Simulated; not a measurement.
# NH3 on Nb(110), ontop start, 2x2 cell: photoemission fingerprints, part 3 of 4

Wanted: core-level shifts and unfolded surface bands for NH3 on Nb(110), ontop start, 2x2 cell.

DFT, PBE, plane-wave PAW, default files, scalar-relativistic.

So far, work function, upper face (eV): step 2 (the clean face) 4.48; step 3 (relaxing the atoms) 2.54.

**4. Bands by layer**

This is the main run. States are solved along the surface zone's path and weighed by where they lie along the normal, since photoemission sees the top layers. The cell holds 4 small cells, so the bands are unfolded.

input.yaml reads:

```yaml
crystal:
  lattice:
    - [6.62, 0.0, 0.0]
    - [3.31, 4.6810468915, 0.0]
    - [0.0, 0.0, 24.5515703372]
  atoms:
    - { symbol: H, position: [0.1481497283, -5.85932e-05, 0.7057008051] }
    - { symbol: H, position: [0.8406129146, 0.1778660383, 0.7057157327] }
    - { symbol: H, position: [0.0183822796, 0.8221874225, 0.7057151298] }
    - { symbol: "N", position: [0.0026822211, -1.0148e-06, 0.6915685085] }
    - { symbol: Nb, position: [0.0007620389, 4.86e-07, 0.595574332] }
    - { symbol: Nb, position: [0.5014662077, 1.031e-06, 0.586199046] }
    - { symbol: Nb, position: [0.0011329019, 0.4996445404, 0.5862119783] }
    - { symbol: Nb, position: [0.5007746239, 0.5003595666, 0.5862120879] }
    - { symbol: Nb, position: [0.7527108006, 0.4954351612, 0.4958931915] }
    - { symbol: Nb, position: [0.2481461923, 0.5045646272, 0.4958930588] }
    - { symbol: Nb, position: [0.7486492537, -3.019e-07, 0.4964553111] }
    - { symbol: Nb, position: [0.2523561811, -2.744e-07, 0.4964983692] }
    - { symbol: Nb, position: [0.0, 0.0, 0.400810348] }
    - { symbol: Nb, position: [0.5, 0.0, 0.400810348] }
    - { symbol: Nb, position: [0.0, 0.5, 0.400810348] }
    - { symbol: Nb, position: [0.5, 0.5, 0.400810348] }
    - { symbol: Nb, position: [0.75, 0.5, 0.305479442] }
    - { symbol: Nb, position: [0.25, 0.5, 0.305479442] }
    - { symbol: Nb, position: [0.75, 0.0, 0.305479442] }
    - { symbol: Nb, position: [0.25, 0.0, 0.305479442] }
kpoints:
  mp_grid: { grid: [8, 8, 1] }
scf:
  occupations: { method: fermi_dirac, width: 0.05 }
  n_extra_bands: 22
hamiltonian:
  xc: pbe
  pseudopotentials: { kind: paw }
output:
  forces: true
  write_potential: true
  volumetric_format: []
  dos:
    projected:
      site_lists:
        adsorbate: [0, 1, 2, 3]
        layer_1: [4, 5, 6, 7]
        layer_2: [8, 9, 10, 11]
        layer_3: [12, 13, 14, 15]
        other_layers: [16, 17, 18, 19]
    de: 0.05
    e_range: [-30, 12]
    method: { smearing: { sigma: 0.15, scheme: gaussian } }
  eigenstates:
    kpoints:
      - [0.0, 0.0, 0.0]
      - [-0.125, 0.0, 0.0]
      - [-0.25, 0.0, 0.0]
      - [-0.375, 0.0, 0.0]
      - [0.5, 0.0, 0.0]
      - [0.375, 0.0, 0.0]
      # [... 26 more points ...]
      - [-0.14285714, 0.14285714, 0.0]
      - [-0.07142857, 0.07142857, 0.0]
    e_range: [-8.0, 4.0]
    unfold:
      supercell_matrix: [[2, 0, 0], [0, 2, 0], [0, 0, 1]]
      layers:
        axis: 3
        edges: [0.142557, 0.424732, 0.424832, 0.570945, 0.571045, 0.868637]
efield:
  axis: 3
  dipole_correction: true
```

Launch:

```console
> dft run input.yaml --threads 4 --pin off --max-ram 20480MiB --backend cpu --events-out ev --progress --plain --runs-dir out
```

Numbers of over 12 decimals in the logs are rounded to 6 here.

Output:

```text
[...]
Crystal: 20 atoms, lattice volume = 760.817 Å³
Basis set: ecut = 420 eV, 14875 PW (Γ), exchange–correlation on 90×80×360 points (8 copies of the dense FFT grid, shifted against one another)
Bands: 130, of which v1, the nominal top of the filled ones, is band 108 counted from 1 (107 counted from 0)
Symmetry: 1 space group operations
[...]
k-points: 34 of 64 (time reversal used)
[...]
SCF iter   1: F=—  HF=-73262.184153 eV  |F-HF|=—  |Δ(HF+E_count)|=         —  Δρ=8.63e-3  dr2=1.37e1  ethr=1.77e-3  p=0.339 e·Å  D=8.05e-2 V/Å  ΔV_dip=-1.98 eV  dr2_dipole=4.70e0  V_vac-E_F(+/−)=2.99/4.96 eV  ⟨swp⟩=8.6  Hψ=18895  notcnv=0  defer=43
[...]
SCF iter   9: F=-73261.856459 eV  HF=-73261.856459 eV  |F-HF|=2.17e-9  |Δ(HF+E_count)|=   1.05e-7  Δρ=9.23e-7  dr2=1.05e-8  ethr=4.63e-11  p=0.344 e·Å  D=8.19e-2 V/Å  ΔV_dip=-2.01 eV  dr2_dipole=5.08e-10  V_vac-E_F(+/−)=2.53/4.54 eV  ⟨swp⟩=27.9  Hψ=35690  notcnv=0
[...]
SCF 1 converged in 9 iterations: F = -73261.856459 eV  dr2 = 1.05e-8
[...]
efield: sawtooth ramp at fractional position 0.9556 (kept from the solve that this one continues, or follows in the run), width 0.1000; the density the first Hamiltonian is built on has a dipole p = 0.344 e·Å; the dipole correction subtracts the counter field D = 8.19e-2 V/Å, which shifts the + side's vacuum level by -2.01 eV against the − side's; the planar-averaged density in the ramp window peaks in size at 1.2e-5 e/Å³
[...]
SCF converged after 9 iterations
Free energy (F): -73261.856459 eV
[...]
Internal energy: -73261.674963 eV  (E = F + TS)
E sigma→0 (E₀):  -73261.765711 eV
Entropy (-TS):   -0.181496 eV (-9.075 meV/atom)
Fermi energy:    4.952829 eV
Dipole field:    D = 0.081907 V/Å  (p = 0.344383 e·Å, saw-weighted, corrected)
Work function:   Φ+ = 2.5263 eV   Φ− = 4.5371 eV
[...]
Vacuum region:   at the solve's end the planar-averaged density reaches 1.24e-5 e/Å³ inside the ramp window [0.9149, 0.0963] (bound 1e-5 e/Å³)
[...]
--- Forces (eV/Å), atoms counted from 1 ---
  atom   1  H      0.00407502     0.00001613    -0.00181819
  atom   2  H      0.00491332    -0.00059820     0.00078969
  atom   3  H      0.00495942     0.00071705     0.00076955
  atom   4  N     -0.01692525    -0.00013381     0.00267958
  atom   5  Nb    -0.00024710     0.00001298    -0.00081173
  atom   6  Nb    -0.00307397    -0.00003980    -0.07139593
  atom   7  Nb    -0.00169184    -0.00343651    -0.00094761
  atom   8  Nb    -0.00164415     0.00339337    -0.00095962
  atom   9  Nb     0.00432912     0.00159748     0.02561774
  atom  10  Nb     0.00432865    -0.00156785     0.02563325
  atom  11  Nb    -0.00371052     0.00002703     0.02991625
  atom  12  Nb    -0.00720264     0.00002332     0.03207591
  atom  13  Nb    -0.00002655     0.00000036    -0.37365913
  atom  14  Nb     0.00605891    -0.00000182    -0.54681015
  atom  15  Nb     0.00443205    -0.00233803    -0.41974246
  atom  16  Nb     0.00444108     0.00232981    -0.41973456
  atom  17  Nb    -0.00089828    -0.05422972     0.39940379
  atom  18  Nb    -0.00091334     0.05422839     0.39940516
  atom  19  Nb    -0.04158186    -0.00000392     0.46249468
  atom  20  Nb     0.04037992     0.00000331     0.45704744
  max |Σ_I F_I| component: 4.63e-5 eV/Å
--- Band table (eV; the first three rows and the last of 34) ---
  k-point 0: bands = [... 104 lower, 5.1265, 5.1328, 5.1532, 5.2764, 5.4865, 5.5502, 6.3845, 6.4636, ... 18 higher]
  k-point 1: bands = [... 104 lower, 5.1177, 5.1290, 5.1980, 5.2436, 5.3824, 5.4672, 5.9948, 6.0405, ... 18 higher]
  k-point 2: bands = [... 104 lower, 5.0075, 5.0237, 5.0270, 5.1122, 5.2883, 5.3007, 5.3971, 5.5116, ... 18 higher]
  k-point 33: bands = [... 104 lower, 4.5509, 4.5979, 4.6212, 4.6521, 4.7094, 4.7241, 5.0313, 5.1625, ... 18 higher]
```

The job ended after 6.4 min (4 threads of Arm Neoverse V1, shared host; peak memory 4.4 GiB).

The column dr2 measures how far the density is from self-consistency, as an energy; F and HF (Harris–Foulkes) agree once it is small.

This step gave:

* free energy: -73261.8565 eV
* energy at zero smearing: -73261.7657 eV
* smearing term TS: 0.1815 eV
* Fermi energy: 4.953 eV
* share of occupied states in no projected shell: 0.0079 of the occupied states in the window
* DOS at the Fermi level: 22.34 states/eV/cell
* work function, upper face: 2.526 eV
* work function, lower face: 4.537 eV

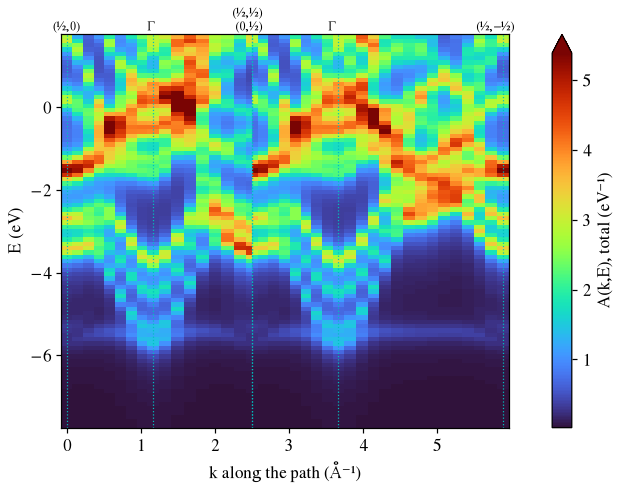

A(k,E), total over k along the path and E. Zero: Fermi level.

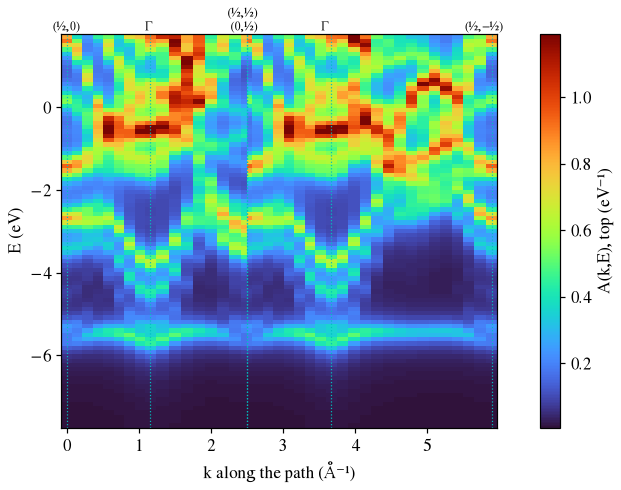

A(k,E), top over k along the path and E. Zero: Fermi level.

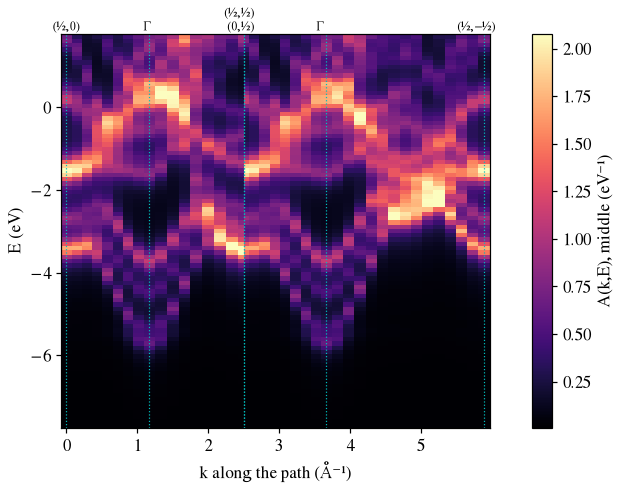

A(k,E), middle over k along the path and E. Zero: Fermi level.

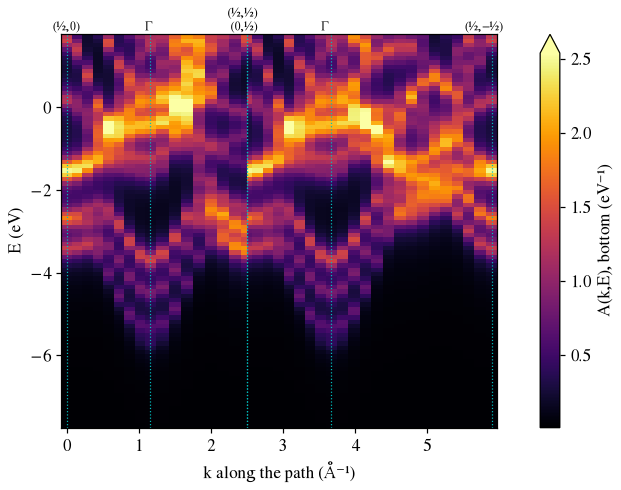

A(k,E), bottom over k along the path and E. Zero: Fermi level.

Peaks of A(k,E) at the labelled points: for each region the eleven nearest the zero at most, each over 6 % of that point's highest, less those above the energy where the solved bands run out; weight and spread sum the levels within three half widths or 0.3 eV, so near peaks share levels. Peaks of the spectral function, the first 40 of 136 rows:

| point | weight on | E (eV) | A (1/eV) | weight near the peak | rms spread of levels (eV) |
| --- | --- | --- | --- | --- | --- |
| (½,0) | total | -3.42 | 3.428 | 2.009 | 0.044 |
| (½,0) | total | -2.68 | 3.572 | 1.998 | 0.033 |
| (½,0) | total | -1.52 | 5.392 | 3.95 | 0.094 |
| (½,0) | total | 0.18 | 2.962 | 1.967 | 0.115 |
| (½,0) | total | 1.64 | 3.076 | 1.991 | 0.091 |
| (½,0) | top | -5.66 | 0.19 | 0.208 | 0.19 |
| (½,0) | top | -5.32 | 0.242 | 0.208 | 0.19 |
| (½,0) | top | -4.5 | 0.082 | 0.025 | 0 |
| (½,0) | top | -3.42 | 0.366 | 0.195 | 0.097 |
| (½,0) | top | -2.68 | 0.852 | 0.508 | 0.038 |
| (½,0) | top | -1.44 | 0.941 | 0.625 | 0.077 |
| (½,0) | top | -0.58 | 0.19 | 0.063 | 0.158 |
| (½,0) | top | 0.18 | 0.557 | 0.366 | 0.138 |
| (½,0) | top | 1.62 | 0.917 | 0.626 | 0.108 |
| (½,0) | middle | -3.44 | 1.726 | 1.055 | 0.034 |
| (½,0) | middle | -2.68 | 0.899 | 0.448 | 0.033 |
| (½,0) | middle | -1.54 | 2.08 | 1.544 | 0.097 |
| (½,0) | middle | 0.18 | 1.142 | 0.791 | 0.12 |
| (½,0) | middle | 1.64 | 0.745 | 0.468 | 0.098 |
| (½,0) | bottom | -3.42 | 1.337 | 0.758 | 0.034 |
| (½,0) | bottom | -2.68 | 1.818 | 1.04 | 0.029 |
| (½,0) | bottom | -1.54 | 2.491 | 1.78 | 0.088 |
| (½,0) | bottom | 0.18 | 1.262 | 0.809 | 0.096 |
| (½,0) | bottom | 1.64 | 1.414 | 0.895 | 0.072 |
| Γ | total | -5.68 | 1.5 | 1.37 | 0.192 |
| Γ | total | -5.32 | 1.417 | 1.37 | 0.192 |
| Γ | total | -4.5 | 1.797 | 0.924 | 0 |
| Γ | total | -3.72 | 3.184 | 1.996 | 0.057 |
| Γ | total | -1.58 | 2.303 | 2.067 | 0.186 |
| Γ | total | -1.24 | 2.471 | 2.072 | 0.19 |
| Γ | total | -0.52 | 4.191 | 3.618 | 0.259 |
| Γ | total | 0.18 | 4.294 | 5.006 | 0.332 |
| Γ | total | 0.54 | 3.969 | 4.041 | 0.211 |
| Γ | total | 1.52 | 2.943 | 2.631 | 0.22 |
| Γ | top | -5.68 | 0.454 | 0.39 | 0.188 |
| Γ | top | -5.34 | 0.365 | 0.39 | 0.188 |
| Γ | top | -4.5 | 0.436 | 0.225 | 0 |
| Γ | top | -3.76 | 0.66 | 0.402 | 0.073 |
| Γ | top | -1.24 | 0.649 | 0.497 | 0.19 |
| Γ | top | -0.56 | 1.374 | 0.857 | 0.083 |

The DOS has structure finer than the step of the table below, so its rows give means over 2 eV, whole bins alone (the curve runs from -30.0 to 1.43 eV). Peaks (eV: height): total -9.4: 14.1, -2.6: 23.4, -1.4: 31.2, -0.4: 27.7; Nb 4d -2.6: 19.3, -1.4: 30.0; Nb 5s -3.4: 4.89, -0.5: 2.84; N 2p -9.4: 9.29, -5.5: 4.60; Nb 5p* -9.4: 0.267, -2.4: 0.464, 0.1: 1.23, 1.1: 1.46.

* holds the states left over by the projection beside any projected weight of its own. Table of DOS by E, zero at the Fermi level; means over each step; 7 of 8 lines; values in states/eV/cell:

| E (eV) | total | Nb 4d | Nb 5s | N 2p | Nb 5p* | H 1s | N 2s |
| --- | --- | --- | --- | --- | --- | --- | --- |
| -22 | 0 | 0 | 0 | 0 | 0 | 0 | 0 |
| -20 | 0.844 | 0.00901 | 0.00625 | 0.0140 | 0.00194 | 0.282 | 0.518 |
| -18 | 0.156 | 0.00167 | 0.00116 | 0.00259 | 3.6e-4 | 0.0522 | 0.0959 |
| -16 | 0 | 0 | 0 | 0 | 0 | 0 | 0 |
| -14 | 0 | 0 | 0 | 0 | 0 | 0 | 0 |
| -12 | 0 | 0 | 0 | 0 | 0 | 0 | 0 |
| -10 | 1.99 | 0.0167 | 0.00149 | 1.31 | 0.0378 | 0.624 | 0 |
| -8 | 0.00549 | 4.6e-5 | 0 | 0.00362 | 1.0e-4 | 0.00172 | 0 |
| -6 | 1.21 | 0.0835 | 0.326 | 0.736 | 0.0128 | 0.0212 | 0.0321 |
| -4 | 5.86 | 3.20 | 2.47 | 0.0497 | 0.126 | 0.00247 | 0.00715 |
| -2 | 21.3 | 19.1 | 1.73 | 0.0216 | 0.393 | 0.00788 | 0.00540 |
| 0 | 20.5 | 17.4 | 1.97 | 0.0248 | 0.917 | 0.0693 | 0.0421 |

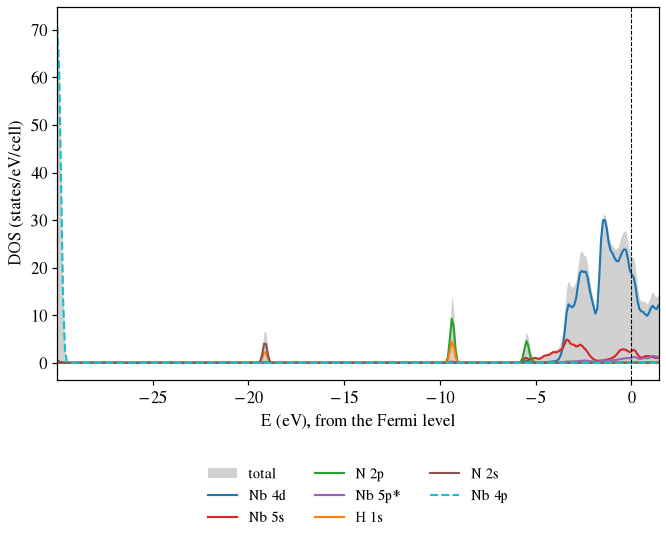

DOS, plotted against E.

Simulated valence spectra by photon energy, shown to 13 eV, since a deeper line would dwarf them at some energies; the 100 % can be that line's tail at the edge; this run's widths, added to any smearing of the DOS itself: Gaussian 0.3 eV, Lorentzian 0.05 eV plus 0.05 an eV of depth. Table of intensity by binding energy, zero at the Fermi level; values in % of the maximum within 13 eV:

| binding energy (eV) | 21.2 eV | 40.8 eV | 400 eV | 1486.7 eV | 5414.7 eV |
| --- | --- | --- | --- | --- | --- |
| 0 | 42.3 | 44.7 | 42.7 | 43.0 | 48.1 |
| 2 | 53.8 | 54.9 | 54.1 | 54.4 | 58.2 |
| 4 | 5.28 | 7.39 | 5.93 | 7.47 | 20.6 |
| 6 | 2.68 | 10.6 | 1.35 | 1.13 | 2.62 |
| 8 | 1.11 | 4.09 | 0.433 | 0.394 | 0.854 |
| 10 | 3.92 | 15.7 | 0.931 | 0.468 | 0.895 |
| 12 | - | 1.12 | 0.219 | 0.324 | 0.896 |

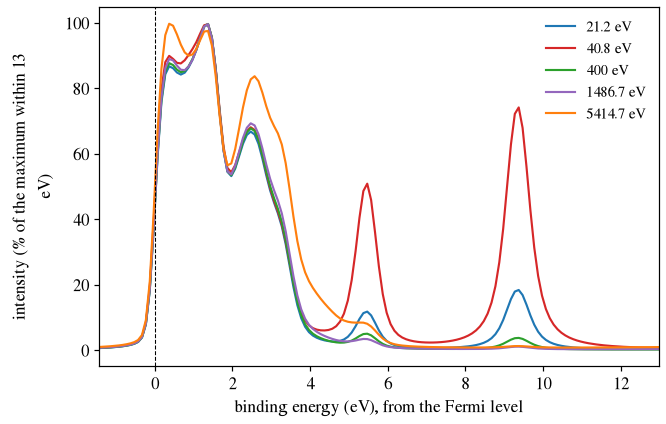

Intensity against binding energy.

Maxima picked by a test of local sharpness, so broad peaks and shoulders can be missing; peaks within 0.45 eV of a curve's cut are left out. Valence peaks, by row:

| photon energy (eV) | binding energy (eV) | height (% of the maximum within 13 eV) | main shell | its share (%) |
| --- | --- | --- | --- | --- |
| 21.2 | 9.35 | 18.57 | N 2p | 75.46 |
| 21.2 | 5.45 | 11.91 | N 2p | 83.65 |
| 21.2 | 2.5 | 66.83 | Nb 4d | 99.51 |
| 21.2 | 1.35 | 100 | Nb 4d | 99.73 |
| 21.2 | 0.4 | 86.86 | Nb 4d | 99.37 |
| 40.8 | 19.15 | 10.73 | N 2s | 70.82 |
| 40.8 | 9.35 | 74.78 | N 2p | 89.8 |
| 40.8 | 5.45 | 51.27 | N 2p | 93.1 |
| 40.8 | 2.5 | 68.18 | Nb 4d | 97.78 |
| 40.8 | 1.35 | 100 | Nb 4d | 98.9 |
| 40.8 | 0.35 | 89.98 | Nb 4d | 97.59 |
| 400 | 19.15 | 6.205 | N 2s | 93.53 |
| 400 | 5.45 | 5.112 | N 2p | 45.46 |
| 400 | 2.5 | 67.85 | Nb 4d | 97.69 |
| 400 | 1.35 | 100 | Nb 4d | 99.45 |
| 400 | 0.4 | 87.82 | Nb 4d | 97.96 |
| 1487 | 19.15 | 4.542 | N 2s | 83.46 |
| 1487 | 2.5 | 69.43 | Nb 4d | 94.29 |
| 1487 | 1.35 | 100 | Nb 4d | 98.75 |
| 1487 | 0.4 | 89.18 | Nb 4d | 95.66 |
| 5415 | 19.15 | 7.798 | N 2s | 70.49 |
| 5415 | 2.55 | 83.8 | Nb 4d | 71.66 |
| 5415 | 1.35 | 98.01 | Nb 4d | 93.38 |
| 5415 | 0.4 | 100 | Nb 4d | 79.15 |

The planar mean, electrostatic potential oscillates, so the rows of the table below give means over windows of 1 Å about each position, cut where the curve ends. Its maxima inside the range that stand out by 2 % of the span (Å: eV): 1.5: 4.54, 8.7: -1.09, 11.0: -1.11, 13.4: -1.87, 16.2: 2.68. Its minima: 7.5: -21.7, 9.8: -21.5, 12.1: -21.4, 14.5: -21.3, 17.2: -1.70.

From the Fermi level. Planar mean, electrostatic potential against z; means over each step:

| z (Å) | planar mean, electrostatic potential (eV) |
| --- | --- |
| 0 | 3.63 |
| 1 | 4.23 |
| 2 | 4.54 |
| 3 | 4.53 |
| 4 | 4.51 |
| 5 | 4.26 |
| 6 | 2.00 |
| 7 | -12.7 |
| 8 | -12.5 |
| 9 | -6.15 |
| 10 | -17.6 |
| 11 | -3.50 |
| 12 | -17.3 |
| 13 | -6.87 |
| 14 | -13.4 |
| 15 | -11.6 |
| 16 | 1.69 |
| 17 | -0.384 |
| 18 | 1.65 |
| 19 | 2.47 |
| 20 | 2.52 |
| 21 | 2.53 |
| 22 | 2.53 |
| 23 | 2.53 |
| 24 | 2.93 |

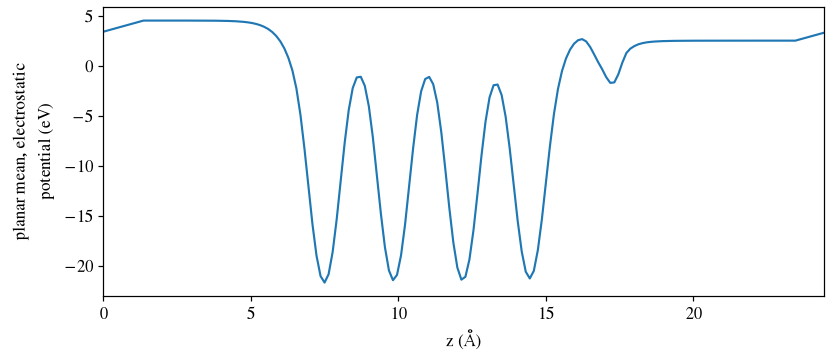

Planar mean, electrostatic potential against z.

(Continued in part 4 of 4.)

[Logs are printed without paths, hosts, clocks, repeated set-up lines and the standing remarks that a program may print on its own settings, such as how far it seeks lower states.]

[Hosts, paths, dates, database ids (printed as entryN), source tags and the programs' standing remarks are cut or masked in the printed files.]

[Maps of the electrostatic potential energy from the program leave out the sawtooth potential of an applied field or a dipole correction, so their vacuum need not be flat; work functions include it.]
